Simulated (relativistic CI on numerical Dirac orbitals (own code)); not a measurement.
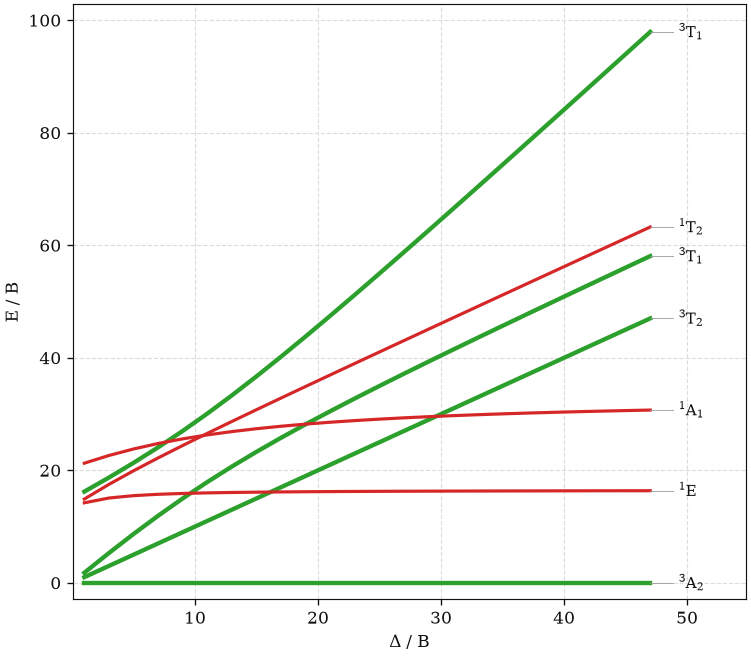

Energies of the terms of d⁸ in an octahedral field as Δ is swept, with B = 890 cm⁻¹, C = 3,780 cm⁻¹. Parametric ligand-field model of a d shell (Racah B and C, crystal field, no spin-orbit coupling), computed by exact diagonalisation. Parity subscripts are left off.

**Where does the ground state change, and which bands are spin-allowed?**

The ground term is ³A₂ over the whole range. At Δ/B = 35.0 the lowest spin-allowed transitions from ³A₂ go to ³T₂ at 31,100 cm⁻¹ (321 nm), ³T₁ at 40,700 cm⁻¹ (246 nm) and ³T₁ at 66,100 cm⁻¹ (151 nm).
